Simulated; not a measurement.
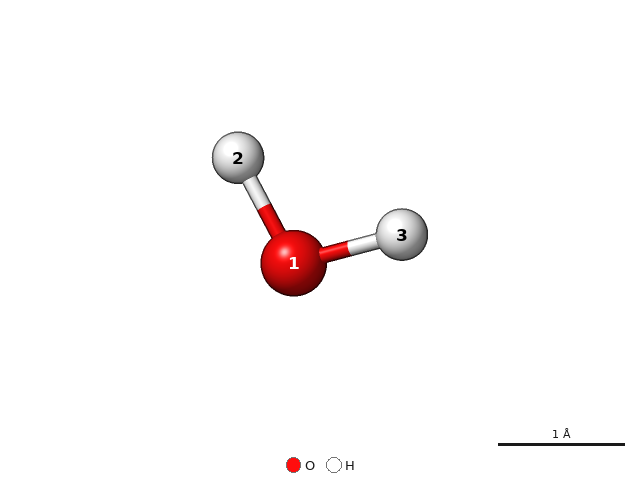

The atoms are numbered. The geometry was computed by an optimisation with PBE0-D4/def2-TZVP. No frequency run is at hand to confirm it as a minimum.

Estimate the angles H2–O1–H3.

```tsv
angle	degrees
H2–O1–H3	105.0
```

The PBE0-D4/def2-TZVP relaxation behind this (3 atoms in its input) took 9 s (wall time) on one NVIDIA H100 GPU, with 2 threads (processor not recorded). The GPU was shared, and the program was a development build.
